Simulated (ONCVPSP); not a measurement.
# An ONCV potential for fluorine, from input to tests

Aim: build the potential from the settings below, then test how well it stands in for the atom: other configurations, scattering, ghost states and the plane-wave cutoff that it needs.

Method: ONCVPSP 4.0.1.1 (patched build), PBEsol, scalar-relativistic.

### 1 Starting point

The settings as typed:

- element: fluorine (F, Z = 9)
- type: optimised norm-conserving Vanderbilt (ONCV)
- frozen core: [He]
- valence charge: 7
- reference configuration: 2s2 2p5
- partial waves: 2s: rc 0.65 bohr, ncon 4, nbas 8, qcut 7.8 1/bohr, local; 2p: rc 1.40 bohr, ncon 4, nbas 7, qcut 7.8 1/bohr, 2 projectors, debl 3.8 Ha; d scattering state at 0.03 Ha: rc 1.30 bohr, ncon 4, nbas 8, qcut 8.2 1/bohr, 1 projector
- local potential: the s channel
- core correction: Teter function, fcfact 2.75, rcfact 1.55

An earlier all-electron run gives the scale for the radii.

All-electron outer shells of the reference configuration (PBEsol, scalar-relativistic, ld1.x):

```
shell  level (eV)  outermost node (bohr)  outermost maximum (bohr)
   1s     -661.16                      –                      0.11
   2s      -29.72                   0.24                      0.76
   2p      -11.05                      –                      0.71
```

### 2 Generating the potential

The input, F.dat:

```
# ATOM AND REFERENCE CONFIGURATION
# atsym  z   nc   nv     iexc    psfile
  F 9.00    1    2  -116133      upf
#
#   n    l    f
    1    0    2.00
    2    0    2.00
    2    1    5.00
#
# PSEUDOPOTENTIAL AND OPTIMIZATION
# lmax
    2
#
#   l,   rc,      ep,       ncon, nbas, qcut
    0    0.65    0.00    4    8    7.80
    1    1.40    0.00    4    7    7.80
    2    1.30    0.03    4    8    8.20
#
# LOCAL POTENTIAL
# lloc, lpopt,  rc(5),   dvloc0
    0    5    0.65    0.00
#
# VANDERBILT-KLEINMAN-BYLANDER PROJECTORs
# l, nproj, debl
    0    0    3.90
    1    2    3.80
    2    1    2.20
#
# MODEL CORE CHARGE
# icmod, fcfact, rcfact
    3    2.75    1.55
#
# LOG DERIVATIVE ANALYSIS
# epsh1, epsh2, depsh
   -3.00    5.00    0.02
#
# OUTPUT GRID
# rlmax, drl
    6.00    0.01
#
# TEST CONFIGURATIONS
# ncnf
    4
# nvcnf
#   n    l    f
    2
    2    0    2.00
    2    1    4.00
#
    2
    2    0    2.00
    2    1    3.00
#
    2
    2    0    2.00
    2    1    2.00
#
    2
    2    0    1.00
    2    1    5.00
#
```

On the command line:

```sh
$ oncvpsp.x < F.dat > F.out
```

What the program wrote to F.out (without the consistency checks and plot data):

```text
ONCVPSP  (Optimized Norm-Conservinng Vanderbilt PSeudopotential)
scalar-relativistic version 4.0.1.1, modified

#   n    l    f        energy (Ha)
    1    0    2.00    -2.4297297E+01
    2    0    2.00    -1.0922101E+00
    2    1    5.00    -4.0614829E-01

Reference configufation results
  iterations    20
  all-electron total energy (Ha)   -9.94479506D+01

Begin loop to  construct optimized pseudo wave functions
and semi-local pseudopoentials for all angular momenta

Calculating optimized projector #   1

 for l=   0

    Fraction of norm inside rc  0.220202
    Optimizing pswf for qcut=   7.78 a_B^-1,  ecut=  30.23 Ha
    Residual kinetic energy error=  2.04D-02 Ha

    Energy error per electron        Cutoff
         Ha          eV             Ha
         0.01000     0.27211       37.59
         0.00100     0.02721      287.78
         0.00010     0.00272      397.67
         0.00001     0.00027      456.32

   Wellstate for l =  1  n =  4
     eigenvalue =   3.3939
     asymptotic potential =   3.8939
     half-point radius =  2.6068

Calculating optimized projector #   1

 for l=   1

    Fraction of norm inside rc  0.747223
    Optimizing pswf for qcut=   7.80 a_B^-1,  ecut=  30.41 Ha
    Residual kinetic energy error=  5.23D-04 Ha

    Energy error per electron        Cutoff
         Ha          eV             Ha
         0.01000     0.27211       23.01
         0.00100     0.02721       28.88
         0.00010     0.00272       65.98
         0.00001     0.00027       82.04

Calculating optimized projector #   2

 for l=   1

    Fraction of norm inside rc  0.151306
    Optimizing pswf for qcut=   7.80 a_B^-1,  ecut=  30.41 Ha
    Residual kinetic energy error=  3.97D-03 Ha

    Energy error per electron        Cutoff
         Ha          eV             Ha
         0.01000     0.27211       27.35
         0.00100     0.02721       49.01
         0.00010     0.00272       95.52
         0.00001     0.00027      109.44

   Wellstate for l =  2  n =  3
     eigenvalue =   0.0300
     asymptotic potential =   0.5300
     half-point radius = 62.7323

Calculating optimized projector #   1

 for l=   2

    Fraction of norm inside rc  0.000001
    Optimizing pswf for qcut=   8.19 a_B^-1,  ecut=  33.51 Ha
    Residual kinetic energy error=  8.46D-07 Ha

    Energy error per electron        Cutoff
         Ha          eV             Ha
         0.01000     0.27211        0.00
         0.00100     0.02721        0.03
         0.00010     0.00272        0.10
         0.00001     0.00027        0.39

Construct Vanderbilt / Kleinmman-Bylander projectors

B matrix Hermiticity error, ll=   1
   1   2   -1.7979E-04

  Orthonormal projector coefficients -8.4097E+00 -2.5980E+00

Model core correction analysis
  based on d2Exc/dn_idn_j

d2excae - all-electron derivatives

   -5.397148D-02   -4.678444D-02
   -4.678586D-02   -4.581558D-02

d2excps - pseudofunction derivatives with no core correction

   -5.335303D-02   -4.890578D-02
   -4.890672D-02   -4.632798D-02

rms 2nd derivative error    1.552670E-03

rmatch, rhocmatch    0.3437   14.2940

Teter function model core charge with specified parameters

d2excps - pseudofunction derivatives with core correction

   -5.124424D-02   -4.765748D-02
   -4.765803D-02   -4.527790D-02

rms 2nd derivative error    1.520678E-03

Pseudoatom total energy  -23.663034

Diagnostic tests using Vanderbilt-Kleinman-Bylander pseudopotentials
  1 or more projectors used as specified by nproj input data

   l    rcore       rmatch      e in        delta e   norm test  slope test

   0   0.6518857   0.6716784  -1.0922101  -0.0000285   1.0000014   0.9999657

   1   1.4018870   1.4444513  -0.4061483  -0.0000037   1.0000386   1.0000483
   1   1.4018870   1.4444513   3.3938517   0.0000632   1.0000882   1.0000882

   2   1.3047798   1.3443958   0.0300000   0.0000118   1.0000009   1.0000009

 Testing for bound ghosts
   n   l    E NL Schr. Eq   E Basis Diag.   E Cutoff

   2   1       -0.406152       -0.400372    113.01

 Testing for highly-localized positive-energy ghosts
       l    <radius>/rc     E Basis Diag.   E Cutoff

Test configuration 0

   n   l     f        eae           eps        diff
   1   0  2.0000  -24.29729709
   2   0  2.0000   -1.09221012   -1.09223860   -2.85D-05
   2   1  5.0000   -0.40614829   -0.40615199   -3.69D-06

    Total energies and differences
      AE_ref= -9.94479506D+01  AE_tst= -9.94479506D+01  dif=  0.00D+00
      PS_ref= -2.36630341D+01  PS_tst= -2.36630341D+01  dif=  6.04D-14
      PSP excitation error= -6.04D-14

Test configuration 1

   n   l     f        eae           eps        diff
   1   0  2.0000  -25.05871057
   2   0  2.0000   -1.73391728   -1.73381013    1.07D-04
   2   1  4.0000   -1.03707069   -1.03234881    4.72D-03

    Total energies and differences
      AE_ref= -9.94479506D+01  AE_tst= -9.87380723D+01  dif=  7.10D-01
      PS_ref= -2.36630341D+01  PS_tst= -2.29548446D+01  dif=  7.08D-01
      PSP excitation error=  1.69D-03

Test configuration 2

   n   l     f        eae           eps        diff
   1   0  2.0000  -26.01773783
   2   0  2.0000   -2.48991970   -2.48490758    5.01D-03
   2   1  3.0000   -1.79621314   -1.77610175    2.01D-02

    Total energies and differences
      AE_ref= -9.94479506D+01  AE_tst= -9.73313756D+01  dif=  2.12D+00
      PS_ref= -2.36630341D+01  PS_tst= -2.15593398D+01  dif=  2.10D+00
      PSP excitation error=  1.29D-02

Test configuration 3

   n   l     f        eae           eps        diff
   1   0  2.0000  -27.15917811
   2   0  2.0000   -3.34176194   -3.32304678    1.87D-02
   2   1  2.0000   -2.66750771   -2.61481579    5.27D-02

    Total energies and differences
      AE_ref= -9.94479506D+01  AE_tst= -9.51084546D+01  dif=  4.34D+00
      PS_ref= -2.36630341D+01  PS_tst= -1.93710295D+01  dif=  4.29D+00
      PSP excitation error=  4.75D-02

Test configuration 4

   n   l     f        eae           eps        diff
   1   0  2.0000  -25.05902907
   2   0  1.0000   -1.74046665   -1.74513826   -4.67D-03
   2   1  5.0000   -1.04174687   -1.04358528   -1.84D-03

    Total energies and differences
      AE_ref= -9.94479506D+01  AE_tst= -9.80402853D+01  dif=  1.41D+00
      PS_ref= -2.36630341D+01  PS_tst= -2.22533352D+01  dif=  1.41D+00
      PSP excitation error= -2.03D-03
```

Run time: 3.6 s. Hardware: 1 thread of Neoverse-N1, shared host.

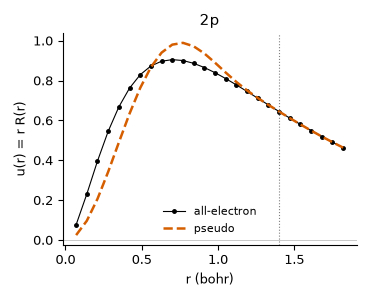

All-electron and pseudo partial waves (2p), with the matching radii dotted. The curves join 26 sampled radii.

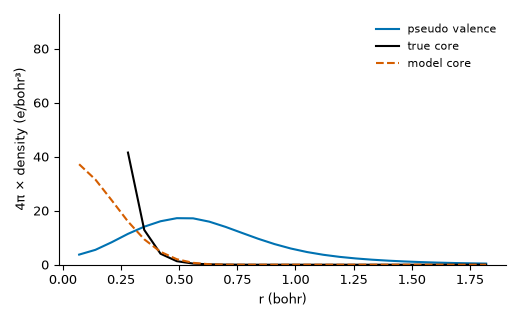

Valence density, true core and model core. The true core is left out near the nucleus, where the program caps it.

### 3 The configuration tests of the same run

Excitation and ionisation energies from 2s2 2p5, with the error of the potential.

| valence configuration | charge | ΔE all-electron (eV) | error AE − PS (meV) |
| --- | --- | --- | --- |
| 2s2 2p4 | +1 | 19.317 | +46 |
| 2s2 2p3 | +2 | 57.595 | +351 |
| 2s2 2p2 | +3 | 118.084 | +1293 |
| 2s1 2p5 | +1 | 38.305 | -55 |

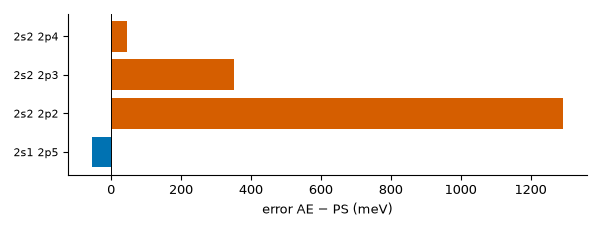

Error of the potential in each test configuration.

### 4 Logarithmic derivatives

Taken from the files of the generation run. The phase is arctan(r·R′/R) of the radial function R, unwrapped, with energies in Ha. A pole is an energy at which the radial function vanishes at the test radius. The pseudo phase is shifted by a multiple of π to meet the all-electron one at the reference energy. Levels narrower than the energy grid can be missing from the poles. The last column is the largest difference on the grid between −0.5 and +0.5 Ha.

| channel | radius (bohr) | reference (Ha) | poles AE | poles PS | window around the reference with phases within 0.05 rad (Ha) | largest difference near zero (rad) |
| --- | --- | --- | --- | --- | --- | --- |
| s | 0.66 | -1.09 | none | none | the whole range | 0.002 |
| p | 1.42 | -0.41 | 0.37 | 0.38 | the whole range | 0.000 |
| d | 1.32 | 0.03 | none | none | the whole range | 0.000 |

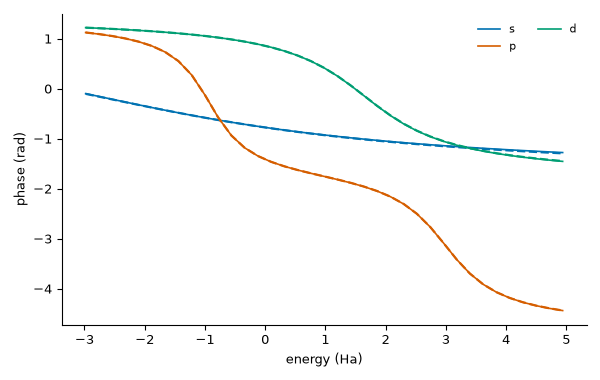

Phases by channel: all-electron solid, pseudo dashed.

### 5 Convergence and ghost test

Read off the output, the cutoffs (Ha) at which the residual kinetic energy of the hardest occupied pseudo-wave falls to 1 and 0.1 mHa per electron: 288 Ha and 398 Ha.

The program's own ghost test: no bound ghost flagged; no localised positive-energy state flagged.

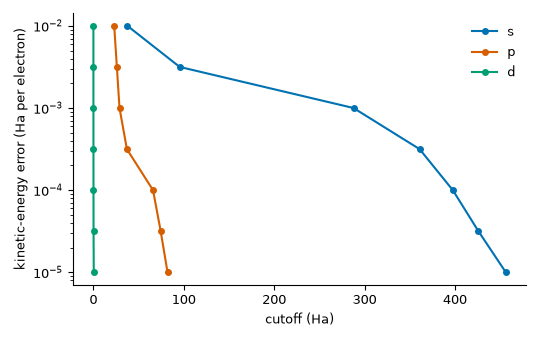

Convergence profile of the first projector's wave in each channel.

### 6 What came out

| quantity | value |
| --- | --- |
| cutoffs for 1 and 0.1 mHa per electron, occupied waves | 288 Ha and 398 Ha |
| bound ghosts | none found |
| GHOST(+) flags | none at low energy |
| largest test error (AE − PS) | +1293 meV, for 2s2 2p2 |
| largest phase difference near zero energy, channels read | 0.002 rad |
| rms error of d²Exc/dn², without and with the model core | 1.55 and 1.52 mHa |

In words: The worst unpolarised test, 2s2 2p2, is off by 1293 meV on 118.1 eV; by total energies transferability rates as poor. That test lies far up in energy; among those under 40 eV, nearer to bonding, the largest error is 55 meV. The potential is very hard: the looser tolerance needs 288 Ha. At the looser tolerance the 2s wave is the slowest; 2p needs 29 Ha. The program's ghost test flags no bound state. Near zero energy the phases of the channels with partial waves agree within 0.002 rad.
